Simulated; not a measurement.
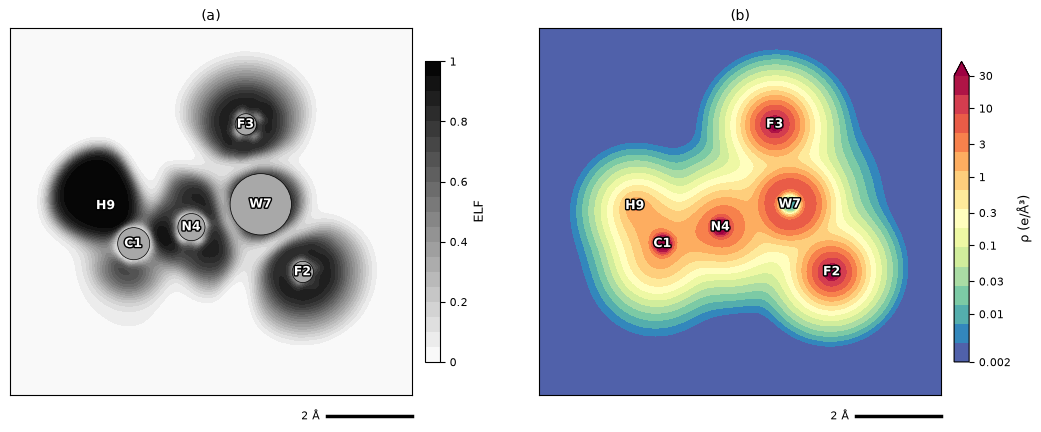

*CH5F2NO2W. (a) electron localisation function; (b) electron density on the plane of atoms F3, W7 and N4. Grey discs cover the atomic cores in the ELF map.*

Geometry: PBE0-D4/def2-SVP; core potentials replace the inner electrons of W.

Level of theory: isolated molecule in a Gaussian basis; Kohn-Sham density functional theory, functional PBE0.

```yaml
atoms:
  - { symbol: C, position_ang: [0.5293, -0.4176, 2.0570] }
  - { symbol: F, position_ang: [-2.0886, 1.0038, -0.6583] }
  - { symbol: F, position_ang: [1.3504, 0.0187, -1.6781] }
  - { symbol: N, position_ang: [0.1209, -0.0283, 0.7622] }
  - { symbol: O, position_ang: [-0.9307, -1.0965, -1.7732] }
  - { symbol: O, position_ang: [0.2092, 2.2229, -1.1355] }
  - { symbol: W, position_ang: [-0.3155, 0.4282, -0.8330] }
  - { symbol: H, position_ang: [-0.0994, -1.2406, 2.4359] }
  - { symbol: H, position_ang: [1.5769, -0.7639, 2.0378] }
  - { symbol: H, position_ang: [0.4584, 0.4279, 2.7616] }
  - { symbol: H, position_ang: [-0.4114, -1.8357, -2.1046] }
  - { symbol: H, position_ang: [1.1001, 2.5643, -1.2617] }
```

**What does the map show?**

The plane passes through C, F, N, W and H nuclei.
C–N (1.41 Å): the density is about 2 e/Å³ at the midpoint; the ELF peaks at about 0.95 between the atoms (a shared electron pair).
W–N (1.72 Å): ρ is about 1.7 e/Å³ halfway; the ELF peaks at about 0.75 in the valence shell of N, 0.5 Å from its nucleus, and is about 0.35 at the midpoint.
W–F (1.87 Å): ρ at the midpoint is about 1 e/Å³; the ELF peaks at about 0.85 in the valence shell of F, 0.5 Å from its nucleus, and drops to about 0.20 between the two atoms.
C–H (1.10 Å): ρ is about 1.9 e/Å³ halfway; the ELF climbs to about 1 towards the hydrogen, as it does in any bond to H; a covalent bond by its length.

The run behind this (12 atoms in its input) needed 12 s of wall time on 2 threads of Arm Neoverse V2. Command: `dft run input.yaml --threads 2 --pin off --max-ram 6090MiB --events-out events.jsonl --progress --plain --runs-dir runs`. The host was shared with other jobs. The program was a development build.
